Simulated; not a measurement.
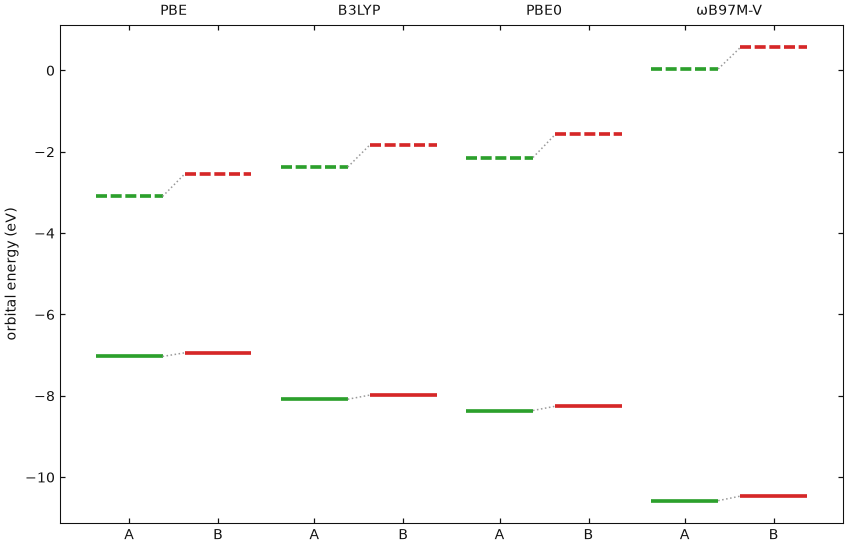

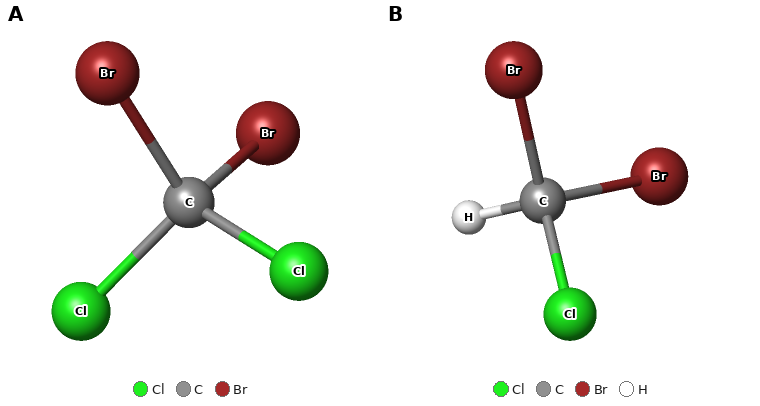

One change: A, CBr₂Cl₂ (SMILES ClC(Cl)(Br)Br), becomes B, CHBr₂Cl (SMILES ClC(Br)Br). Cl on C is replaced by H. HOMO (solid) and LUMO (dashed) computed in def2-TZVPP at PBE0-D4/def2-TZVP geometries, both minima by their frequencies, gas phase. Empty levels above zero depend strongly on the basis.

> What does the change do to HOMO and LUMO?

PBE: the HOMO rises by 0.09 eV, the LUMO rises by 0.55 eV, and the separation goes from 3.93 to 4.40 eV. B3LYP: the HOMO rises by 0.10 eV, the LUMO rises by 0.55 eV, and the separation goes from 5.71 to 6.15 eV. PBE0: the HOMO rises by 0.11 eV, the LUMO rises by 0.57 eV, and the separation goes from 6.22 to 6.68 eV. ωB97M-V: the HOMO rises by 0.11 eV, the LUMO rises by 0.53 eV, and the separation goes from 10.61 to 11.03 eV.

> Do the functionals agree on the effect?

They agree on the direction for both levels; the HOMO shift lies between 0.09 and 0.11 eV and the LUMO shift between 0.53 and 0.57 eV, while the separations themselves differ by up to 6.7 eV between functionals.
